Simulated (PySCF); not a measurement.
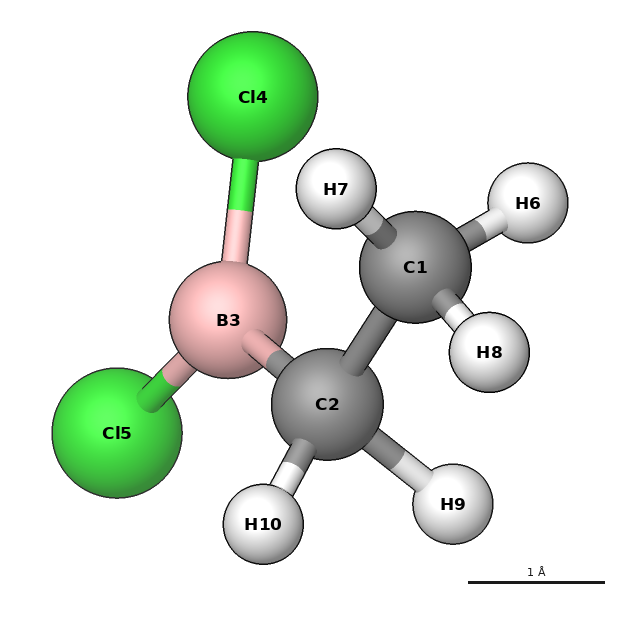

The atoms are numbered. Geometry: a frame of a GFN2-xTB molecular-dynamics simulation, not a minimum.

### Describe the coordination of atom 1.

C1 has 4 neighbours (C2 at 1.47, H6 at 1.10, H7 at 1.08, H8 at 1.07 Å); the arrangement is tetrahedral.

### How are the neighbours of atom 3 arranged?

B3 has 3 neighbours (C2 at 1.66, Cl4 at 1.66, Cl5 at 1.69 Å); the arrangement is trigonal planar.

### What is the dihedral angle C1–C2–B3–Cl5?

179° in size, that is anti.

The PBE0/pcSseg-1 NMR shielding run behind this (10 atoms in its input) took 23 s of wall time on one thread (processor not recorded).
